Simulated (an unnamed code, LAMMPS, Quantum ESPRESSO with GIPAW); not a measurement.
# 29Si and 27Al NMR of a model of aluminosilicate glass, part 3 of 3

LAMMPS, the unnamed code and Quantum ESPRESSO with GIPAW; PBE.

So far. Step 3 (Electric field gradients): The largest coupling is 10.4 MHz, on Al8 (Al[4]).

## 5. Magnetic response

Level of this step: DFT, PBE, plane-wave PAW (pslibrary 1.0.0 recipes), scalar-relativistic, GIPAW shieldings (Quantum ESPRESSO with GIPAW).

Linear response to a magnetic field of long wavelength gives the induced current, and from it the shielding tensor of every atom at once.

nmr.in reads:

```
&inputgipaw
  job = 'nmr'
  prefix = 'x'
  tmp_dir = './tmp/'
  restart_mode = 'from_scratch'
  verbosity = 'low'
  q_gipaw = 0.01
  spline_ps = .true.
  conv_threshold = 1.0d-12
  use_nmr_macroscopic_shape = .false.
  pawproj(1) = .true.
  pawproj(2) = .true.
  pawproj(3) = .true.
  pawproj(4) = .true.
/
```

Started as:

```sh
> mpirun -np 4 gipaw.x -in nmr.in > nmr.out
```

What it wrote:

```text
[banner, memory and clock lines left out]
[a note of our patched build left out]

     Parallelizing q-star over 1 images

     IMPORTANT: XC functional enforced from input :
     Exchange-correlation= PBE
                           (   1   4   3   4   0   0   0)
     Any further DFT definition will be discarded
     Please, verify this is what you really want

     Check: negative core charge=   -0.000003
[...]
alpha_pv=     86.7219 eV

     spline_ps is .false., expect some extrapolation errors

     q-space interpolation up to    60.00 Rydberg

     GIPAW job: nmr
     NMR macroscopic correction: no
[...]
Computing the magnetic susceptibility     isolve=0    ethr=  0.1000E-11
     Starting from scratch
     k-point #    1 of     1      pool #  1

     End of magnetic susceptibility calculation

     f-sum rule (1st term):
          -185.6137          0.3272          0.1049
             0.3241       -185.6006          0.1485
             0.1004          0.1456       -185.4340

     f-sum rule (2nd term):
            -3.4727         -0.0168          0.0080
            -0.0169         -3.4842          0.0155
             0.0079          0.0150         -3.4762

     f-sum rule (should be  -188.9868):
          -189.0863          0.3104          0.1129
             0.3072       -189.0848          0.1641
             0.1083          0.1606       -188.9102

[... susceptibilities left out ...]
     Contributions to the NMR chemical shifts: -------------------------------

     Macroscopic shape contribution in ppm:                    0.00
             0.0000          0.0000          0.0000
             0.0000          0.0000          0.0000
             0.0000          0.0000          0.0000

     Core contribution in ppm:

     Atom  1  Si  pos: (  0.868749  0.086829  0.451456)  core sigma:         837.79
     Atom  2  Si  pos: (  0.703106  0.928546  0.959784)  core sigma:         837.79
     Atom  3  Si  pos: (  0.913375  0.658691  0.705075)  core sigma:         837.79
     Atom  4  Si  pos: (  0.162539  0.716420  0.113628)  core sigma:         837.79
     Atom  5  Si  pos: (  0.587865  0.495029  0.556970)  core sigma:         837.79
     Atom  6  Al  pos: (  0.181637  0.903987  0.461316)  core sigma:         766.76
     Atom  7  Al  pos: (  0.093757  0.323902  0.675230)  core sigma:         766.76
     Atom  8  Al  pos: (  0.614011  0.302748  0.206124)  core sigma:         766.76
     Atom  9  Al  pos: (  0.435476  0.139941  0.703601)  core sigma:         766.76
     Atom 10  Li  pos: (  0.752352  0.261918  0.867645)  core sigma:           0.00
     Atom 11  Li  pos: (  0.290950  0.666939  0.817011)  core sigma:           0.00
     Atom 12  Li  pos: (  0.055601 -0.007066  0.828491)  core sigma:           0.00
     Atom 13  Li  pos: (  0.311175  0.564426  0.421536)  core sigma:           0.00
     Atom 14  Li  pos: (  0.961676  0.450775  0.352538)  core sigma:           0.00
[...]
Atom 23  Li  pos: (  0.019201  0.031457  0.102909)  core sigma:           0.00
     Atom 24  O   pos: (  0.251429  0.222552  0.812458)  core sigma:         271.07
     Atom 25  O   pos: (  0.585091  0.308851  0.659043)  core sigma:         271.07
     Atom 26  O   pos: (  0.806784  0.244818  0.322808)  core sigma:         271.07
     Atom 27  O   pos: (  0.437147  0.161702  0.177325)  core sigma:         271.07
     Atom 28  O   pos: (  0.538136  0.473682  0.351194)  core sigma:         271.07
[...]
Atom 46  O   pos: (  0.789932  0.765393  0.841024)  core sigma:         271.07

     Bare contribution in ppm:

     Atom  1  Si  pos: (  0.868749  0.086829  0.451456)  bare sigma:         -27.65
[...]
Atom  2  Si  pos: (  0.703106  0.928546  0.959784)  bare sigma:         -27.12
[...]
Atom  3  Si  pos: (  0.913375  0.658691  0.705075)  bare sigma:         -27.19
[...]
Atom 22  Li  pos: (  0.562359  0.858552  0.622042)  Total sigma:          80.36
[...]
Li     22    anisotropy:      8.56    eta:    0.5352
[...]
Atom 23  Li  pos: (  0.019201  0.031457  0.102909)  Total sigma:          79.27
[...]
Li     23    anisotropy:    -13.15    eta:    0.7377
[...]
Atom 24  O   pos: (  0.251429  0.222552  0.812458)  Total sigma:         219.76
[...]
O      24    anisotropy:    -45.89    eta:    0.5865
[...]
Atom 25  O   pos: (  0.585091  0.308851  0.659043)  Total sigma:         195.28
[...]
O      25    anisotropy:     67.45    eta:    0.4770
[...]
Atom 26  O   pos: (  0.806784  0.244818  0.322808)  Total sigma:         193.78
[...]
O      26    anisotropy:     58.97    eta:    0.5166
[...]
Atom 27  O   pos: (  0.437147  0.161702  0.177325)  Total sigma:         205.23
[...]
O      27    anisotropy:     42.38    eta:    0.3003
[...]
Atom 28  O   pos: (  0.538136  0.473682  0.351194)  Total sigma:         191.28
[...]
O      28    anisotropy:     56.01    eta:    0.2220
[...]
Atom 29  O   pos: (  0.050621  0.025324  0.346086)  Total sigma:         183.26
[...]
O      29    anisotropy:     46.16    eta:    0.2750
[...]
Atom 30  O   pos: (  0.657846  0.414151  1.045393)  Total sigma:         209.05
[...]
O      30    anisotropy:     60.31    eta:    0.5774
[...]
Atom 31  O   pos: (  0.365781  0.009520  0.530384)  Total sigma:         221.45
[...]
O      31    anisotropy:     34.56    eta:    0.1843
[...]
Atom 32  O   pos: ( -0.009016  0.499220  0.796259)  Total sigma:         197.94
[...]
O      32    anisotropy:     54.66    eta:    0.5329
[...]
Atom 33  O   pos: (  0.611553  0.838223  0.098573)  Total sigma:         195.12
[...]
O      33    anisotropy:     69.89    eta:    0.0416
[...]
Atom 34  O   pos: (  0.159917  0.392160  0.473048)  Total sigma:         193.51
[...]
O      34    anisotropy:    -43.43    eta:    0.6521
[...]
Atom 35  O   pos: (  0.072139  0.793929  0.631838)  Total sigma:         210.74
[...]
O      35    anisotropy:     75.95    eta:    0.2563
[...]
Atom 36  O   pos: (  0.790460  0.580708  0.547710)  Total sigma:         179.47
[...]
O      36    anisotropy:     56.16    eta:    0.1938
[...]
Atom 37  O   pos: (  0.856821  0.055173  0.985310)  Total sigma:         182.15
[...]
O      37    anisotropy:     63.52    eta:    0.2984
[...]
Atom 38  O   pos: (  0.455688  0.636689  0.636083)  Total sigma:         194.83
[...]
O      38    anisotropy:     58.65    eta:    0.7320
[...]
Atom 39  O   pos: (  0.970109  0.637419  0.182721)  Total sigma:         188.75
[...]
O      39    anisotropy:     50.22    eta:    0.3704
[...]
Atom 40  O   pos: (  0.166752  0.894153  1.024352)  Total sigma:         188.27
[...]
O      40    anisotropy:     63.52    eta:    0.5892
[...]
Atom 41  O   pos: (  0.718768  0.951531  0.455838)  Total sigma:         194.48
[...]
O      41    anisotropy:     53.37    eta:    0.3175
[...]
Atom 42  O   pos: (  0.931536  0.150499  0.646300)  Total sigma:         182.60
[...]
O      42    anisotropy:     34.55    eta:    0.3734
[...]
Atom 43  O   pos: (  0.267055  0.770777  0.298296)  Total sigma:         192.84
[...]
O      43    anisotropy:     45.02    eta:    0.3661
[...]
Atom 44  O   pos: (  0.283204  0.572928  0.016428)  Total sigma:         187.25
[...]
O      44    anisotropy:     50.12    eta:    0.6606
[...]
Atom 45  O   pos: (  0.550243 -0.013222  0.837185)  Total sigma:         208.73
[...]
O      45    anisotropy:     79.35    eta:    0.1549
[...]
Atom 46  O   pos: (  0.789932  0.765393  0.841024)  Total sigma:         192.14
[...]
O      46    anisotropy:     84.73    eta:    0.1027
[...]
```

This build of gipaw.x prints that it isn't audited and that its numbers are no references by themselves.

The f-sum rule, a check on cutoff and mesh, is missed by at most 0.100 electrons on its diagonal, or 0.002 an atom. Its off-diagonal terms don't vanish on a single k-point.

## 6. Sites, surroundings and shifts

To read the numbers as a spectroscopist would, each atom is sorted by its first and second neighbours.

To turn shieldings into shifts, lines fitted to measured solids are used. 29Si: δ = (307.6 − σ) / 1.246, zero at TMS, fitted to 11 measured sites in Al2Si2O5(OH)4, Al2SiO5, BaSiO3, Li2Si2O5, LiAlSi2O6, Mg3Si4O10(OH)2, Na2Si2O5, SiO2 and SrLi2SiO4 and others, with a scatter of 1.4 ppm (standard error over the points kept); 27Al: δ = (560.1 − σ) / 0.902, zero at aqueous Al3+, fitted to 7 measured sites in Al2O3, Al2PO4(OH)3, Al2SiO5, AlOOH, AlPO4 and Na2Al2B2O7, with a scatter of 4.0 ppm (standard error over the points kept); 7Li: δ = (88.02 − σ), zero at aqueous Li+, fitted to 7 measured sites in Li2CO3, Li2O, Li2S, Li2Si2O5, Li3PO4, LiF and SrLi2SiO4, with a scatter of 0.56 ppm (standard error over the points kept); 17O: δ = (263.5 − σ) / 1.182, zero at liquid water, fitted to 7 measured sites in Al2O3, Li2SO4·H2O, MgO, Na2Si2O5 and SiO2, with a scatter of 5.0 ppm (standard error over the points kept). Those crystals were relaxed in atoms and cell by the unnamed code on the PAW set used for this model (soft_1). The σ that goes into the lines is σ_iso plus the shape term of a spherical sample, 7.7 ppm here. The silicon line rests on four-coordinate oxides alone. Of the shifts, all of 27Al (fitted from 12.6 to 70.3 ppm) lie beyond the fitted range, where the error can exceed the scatter.

The shieldings hold no macroscopic shape term. Neighbours count within bond cut-offs, each next neighbour once, also across a shared edge; Qn counts bridges to any network cation, and angles are those at anions between two network cations; modifiers count anions within a fixed reach (Li 2.6, Na and Ca 3.0, Sr 3.2, Ba 3.4, K 3.45 Å to O), and bonds to H stay out of an anion's mean; (×n) marks like atoms. Qn is a tetrahedron with n bridging anions; a number in brackets is a coordination number. C_Q is for 27Al, 7Li and 17O.

| atom | surroundings | further | mean bond (Å) | bridge angle (°) | σ_iso (ppm) | span (ppm) | δ_iso (ppm) | C_Q (MHz) | η_Q |
| --- | --- | --- | --- | --- | --- | --- | --- | --- | --- |
| Si1 | Q3 | next 3 Al | 1.651 | 127 | 396.2 | 73.3 | -77.3 | - | - |
| Si2 | Q2 | next 1 Al, 1 Si | 1.650 | 160 | 403.2 | 121.7 | -82.9 | - | - |
| Si3 | Q4 | next 2 Al, 2 Si | 1.643 | 140 | 413.9 | 44.8 | -91.5 | - | - |
| Si4 | Q1 | next 1 Al | 1.653 | 125 | 388.4 | 66.1 | -71.0 | - | - |
| Si5 | Q3 | next 2 Al, 1 Si | 1.651 | 131 | 400.8 | 79.5 | -81.0 | - | - |
| Al6 | Al[4] | next 1 Al, 3 Si | 1.767 | 134 | 485.1 | 27.1 | 74.4 | 2.53 | 0.86 |
| Al7 | Al[4] | next 1 Al, 2 Si | 1.787 | 120 | 472.2 | 64.4 | 88.8 | -7.57 | 0.24 |
| Al8 | Al[4] | next 2 Si | 1.782 | 131 | 472.8 | 84.1 | 88.1 | 10.40 | 0.20 |
| Al9 | Al[4] | next 2 Al, 2 Si | 1.778 | 138 | 487.2 | 32.8 | 72.2 | 6.44 | 0.34 |
| Li10 | Li[5] | - | 2.201 | - | 80.80 | 9.5 | -0.52 | -0.350 | 0.42 |
| Li11 | Li[4] | - | 2.206 | - | 81.01 | 15.7 | -0.74 | 0.342 | 0.68 |
| Li12 | Li[5] | - | 2.164 | - | 81.10 | 6.3 | -0.83 | 0.190 | 0.98 |
| Li13 | Li[4] | - | 1.936 | - | 79.13 | 12.7 | 1.14 | 0.296 | 0.16 |
| Li14 | Li[4] | - | 2.027 | - | 79.82 | 12.1 | 0.45 | -0.257 | 0.59 |
| Li15 | Li[4] | - | 2.047 | - | 79.76 | 13.9 | 0.51 | 0.327 | 0.83 |
| Li16 | Li[4] | - | 2.024 | - | 79.56 | 16.9 | 0.72 | 0.341 | 0.72 |
| Li17 | Li[4] | - | 2.114 | - | 80.51 | 12.2 | -0.24 | -0.330 | 0.76 |
| Li18 | Li[4] | - | 2.055 | - | 79.51 | 17.7 | 0.76 | 0.429 | 0.29 |
| Li19 | Li[4] | - | 2.015 | - | 79.63 | 10.9 | 0.64 | -0.262 | 0.23 |
| Li20 | Li[5] | - | 2.141 | - | 80.21 | 7.2 | 0.06 | -0.209 | 0.48 |
| Li21 | Li[4] | - | 2.101 | - | 80.27 | 11.5 | 0.00 | -0.199 | 0.57 |
| Li22 | Li[5] | - | 2.120 | - | 80.36 | 10.1 | -0.09 | 0.280 | 0.40 |
| Li23 | Li[3] | - | 1.887 | - | 79.27 | 16.4 | 1.00 | -0.403 | 0.45 |
| O24 | bridging Al-O-Al | near 2 Li | 1.783 | 115 | 219.8 | - | 30.5 | -2.15 | 0.62 |
| O25 | bridging Al-O-Si | near 1 Li | 1.709 | 138 | 195.3 | - | 51.2 | -4.74 | 0.47 |
| O26 | bridging Al-O-Si | near 1 Li | 1.722 | 137 | 193.8 | - | 52.4 | -4.06 | 0.53 |
| O27 | non-bridging Al-O | near 4 Li | 1.762 | - | 205.2 | - | 42.8 | -1.94 | 0.61 |
| O28 | bridging Al-O-Si | near 2 Li | 1.737 | 126 | 191.3 | - | 54.6 | -3.69 | 0.29 |
| O29 | bridging Al-O-Si | near 2 Li | 1.728 | 121 | 183.3 | - | 61.4 | -3.02 | 0.69 |
| O30 | non-bridging Al-O | near 4 Li | 1.738 | - | 209.0 | - | 39.5 | -0.83 | 0.55 |
| O31 | bridging Al-O-Al | near 3 Li | 1.757 | 143 | 221.4 | - | 29.0 | -2.66 | 0.05 |
| O32 | bridging Al-O-Si | near 2 Li | 1.735 | 121 | 197.9 | - | 48.9 | -3.79 | 0.54 |
| O33 | non-bridging Si-O | near 4 Li | 1.620 | - | 195.1 | - | 51.3 | -3.14 | 0.31 |
| O34 | non-bridging Al-O | near 3 Li | 1.726 | - | 193.5 | - | 52.7 | -1.62 | 0.91 |
| O35 | bridging Al-O-Si | near 2 Li | 1.708 | 149 | 210.7 | - | 38.1 | -4.57 | 0.29 |
| O36 | bridging Si-O-Si | near 2 Li | 1.679 | 130 | 179.5 | - | 64.6 | -5.16 | 0.61 |
| O37 | non-bridging Si-O | near 3 Li | 1.606 | - | 182.2 | - | 62.3 | -3.31 | 0.23 |
| O38 | non-bridging Si-O | near 3 Li | 1.617 | - | 194.8 | - | 51.6 | -3.27 | 0.16 |
| O39 | non-bridging Si-O | near 3 Li | 1.642 | - | 188.7 | - | 56.7 | -3.20 | 0.18 |
| O40 | non-bridging Si-O | near 4 Li | 1.647 | - | 188.3 | - | 57.1 | -3.13 | 0.24 |
| O41 | non-bridging Si-O | near 3 Li | 1.619 | - | 194.5 | - | 51.9 | -3.39 | 0.12 |
| O42 | bridging Al-O-Si | near 2 Li | 1.728 | 124 | 182.6 | - | 61.9 | -4.34 | 0.21 |
| O43 | bridging Al-O-Si | near 2 Li | 1.724 | 125 | 192.8 | - | 53.2 | -3.73 | 0.19 |
| O44 | non-bridging Si-O | near 3 Li | 1.632 | - | 187.2 | - | 58.0 | -3.09 | 0.18 |
| O45 | bridging Al-O-Si | near 2 Li | 1.741 | 157 | 208.7 | - | 39.8 | -4.60 | 0.16 |
| O46 | bridging Si-O-Si | near 2 Li | 1.669 | 162 | 192.1 | - | 53.8 | -6.24 | 0.14 |

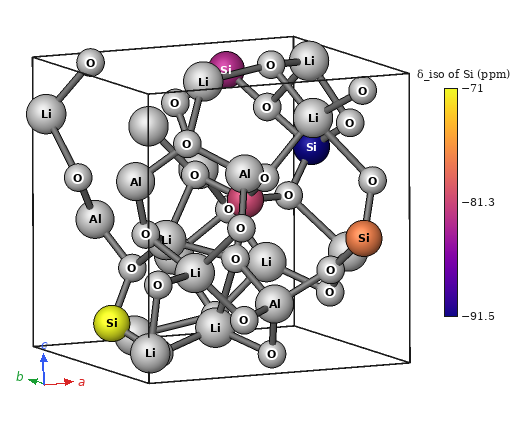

The Si atoms coloured by δ_iso. Some periodic images of atoms are drawn too.

Gathered by surroundings (P_Q = |C_Q| (1 + η²/3)^½):

```
nucleus       surroundings  atoms  scale  mean (ppm)     range (ppm)  mean P_Q (MHz)
   29Si                 Q1      1  δ_iso       -71.0               -               -
   29Si                 Q3      2  δ_iso       -79.1  -81.0 to -77.3               -
   29Si                 Q2      1  δ_iso       -82.9               -               -
   29Si                 Q4      1  δ_iso       -91.5               -               -
   27Al              Al[4]      4  δ_iso        80.9    72.2 to 88.8            6.87
    7Li              Li[3]      1  δ_iso        1.00               -           0.416
    7Li              Li[4]      9  δ_iso        0.36   -0.74 to 1.14           0.327
    7Li              Li[5]      4  δ_iso       -0.35   -0.83 to 0.06           0.271
    17O   bridging Si-O-Si      2  δ_iso        59.2    53.8 to 64.6            5.87
    17O  non-bridging Si-O      7  δ_iso        55.5    51.3 to 62.3            3.24
    17O   bridging Al-O-Si      9  δ_iso        51.3    38.1 to 61.9            4.17
    17O  non-bridging Al-O      3  δ_iso        45.0    39.5 to 52.7            1.59
    17O   bridging Al-O-Al      2  δ_iso        29.7    29.0 to 30.5            2.47
```

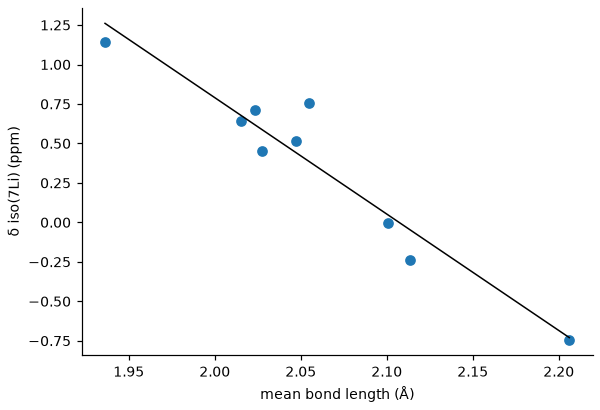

δ_iso of the Li[4] sites against their mean bond length, with a straight-line fit.

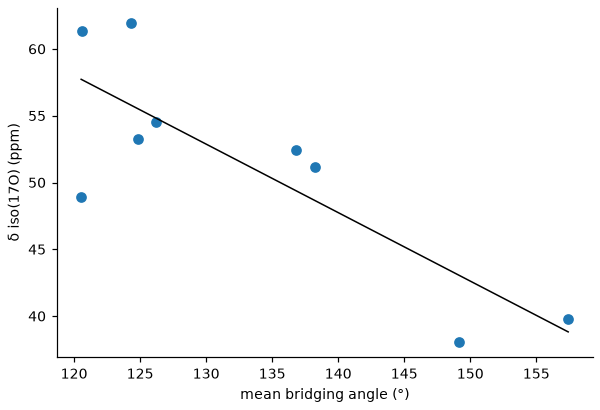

δ_iso of the bridging Al-O-Si sites against their mean bridging angle, with a straight-line fit.

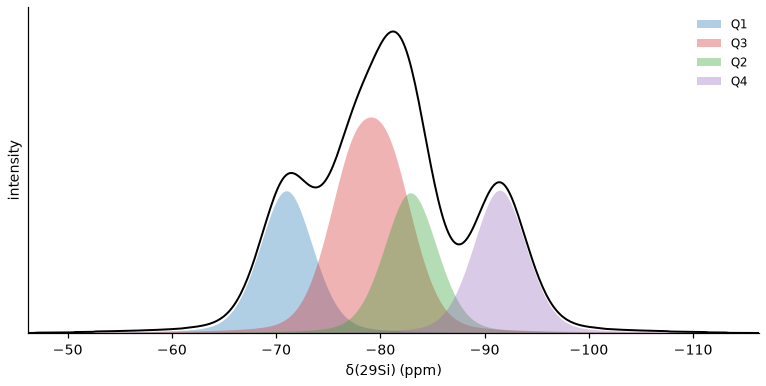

Simulated spectrum: 29Si MAS at 15 kHz, 11.7 T (99.0 MHz), lines broadened by 6 ppm; rigid lattice, with dipolar and J couplings left out. Well-separated maxima, weaker and overlapping ones left out (ppm: height): -81.2: 1.00, -91.4: 0.50.

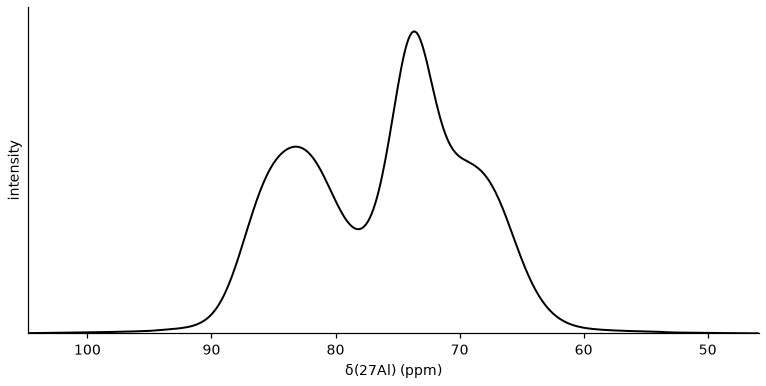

Simulated spectrum: 27Al fast MAS, 23.5 T (260.9 MHz), central transition to second order, lines broadened by 4 ppm; rigid lattice, with dipolar and J couplings and satellite transitions left out. Well-separated maxima, weaker and overlapping ones left out (ppm: height): 83.3: 0.62, 73.7: 1.00.

## 7. What the settings change

One setting is changed on the same model to see how far the values hang on it.

Mean and r.m.s. change of σ_iso (ppm) by element against the run above.

```
                                           run  Si mean  Si r.m.s.  Al mean  Al r.m.s.  Li mean  Li r.m.s.  O mean  O r.m.s.
atoms and cell as quenched, not relaxed by DFT     +8.7        9.4     -1.3        4.2     +0.1        0.4    +6.8       8.5
```

## 8. Summary of results

```
non-bridging anions per network cation : 1.11
29Si in Q1                             : 1 atom, mean δ_iso -71.0 ppm
29Si in Q3                             : 2 atoms, mean δ_iso -79.1 ppm
29Si in Q2                             : 1 atom, mean δ_iso -82.9 ppm
29Si in Q4                             : 1 atom, mean δ_iso -91.5 ppm
27Al, Al with 4 neighbours             : 4 atoms, mean δ_iso 80.9 ppm, mean P_Q 6.87 MHz
7Li, Li with 3 neighbours              : 1 atom, mean δ_iso 1.00 ppm, mean P_Q 0.42 MHz
7Li, Li with 4 neighbours              : 9 atoms, mean δ_iso 0.36 ppm, mean P_Q 0.33 MHz
7Li, Li with 5 neighbours              : 4 atoms, mean δ_iso -0.35 ppm, mean P_Q 0.27 MHz
17O, bridging Si-O-Si                  : 2 atoms, mean δ_iso 59.2 ppm, mean P_Q 5.87 MHz
17O, non-bridging Si-O                 : 7 atoms, mean δ_iso 55.5 ppm, mean P_Q 3.24 MHz
17O, bridging Al-O-Si                  : 9 atoms, mean δ_iso 51.3 ppm, mean P_Q 4.17 MHz
17O, non-bridging Al-O                 : 3 atoms, mean δ_iso 45.0 ppm, mean P_Q 1.59 MHz
17O, bridging Al-O-Al                  : 2 atoms, mean δ_iso 29.7 ppm, mean P_Q 2.47 MHz
```

What this shows: The 46 atoms fall into 13 classes of surroundings; 29Si covers δ_iso -91.5 to -71.0 ppm over Q1, Q3, Q2 and Q4. The mean 29Si shift doesn't fall clearly at every step from Q1 to Q4 here (-11.9, +3.8 and -12.4 ppm per bridge), as the usual order would have it; the next neighbours differ from site to site, which moves the shift too. The 7Li shift falls as the mean bond lengthens (correlation -0.93 over 14 atoms). Non-bridging oxygens have smaller couplings than bridging ones (mean P_Q 2.7 against 4.2 MHz), as their bonds to the modifiers are more ionic. Al-O-Si bridges have a mean P_Q of 4.2 MHz and Si-O-Si bridges 5.9 MHz, the drop that parts them in ¹⁷O MQMAS. Over the 9 sites of class Li[4], δ_iso falls with the mean bond length, by 0.074 ppm for each 0.01 Å (correlation -0.96). Over the 9 sites of class bridging Al-O-Si, δ_iso falls with the mean bridging angle, by 0.51 ppm for each degree (correlation -0.82). The cell grew by 2.6 % in volume. With atoms and cell as quenched, not relaxed by DFT the shieldings of Si move most, by 9.4 ppm r.m.s. The shares of structural units belong to this one small cell, cooled at 20 K/ps, and are not those of a real glass; strain and the lack of motion tend to raise C_Q of tetrahedral and modifier sites. Non-bridging oxygen on aluminium is rare in real glasses unless modifiers are in large excess, and a fast quench makes more of it. In tests on four oxide crystals this set-up gave field gradients 4 to 9 % above those of a second PAW code at oxygen, and 6 % below at Al in corundum. The response used a single k-point, (¼, ¼, ¼). In tests on three oxide cells of about 25 atoms that left errors of 1 to 3.5 ppm on Si and Al, under 1 ppm on B, Li and H and 5 to 12 ppm on O (r.m.s., against a shifted 2×2×2 mesh); other nuclei were not tested. Spans missed by up to 10 ppm on Si and Al and by tens of ppm on O, so none are given for anions.

[Banner, clock, file and message-heading lines were taken out of the pw.x and gipaw.x logs.]

[Logs are printed without paths, hosts, clocks, repeated set-up lines and the standing remarks that a program may print on its own settings, such as how far it seeks lower states.]

[Hosts, paths, dates, database ids (printed as entryN), source tags and the programs' standing remarks are cut or masked in the printed files.]

[Where a shifted k mesh is named, it is that of the shielding runs; field gradients and relaxations by the unnamed code can have run on the unshifted mesh.]

[This study's Quantum ESPRESSO runs used a patched development version (8.0dev).]
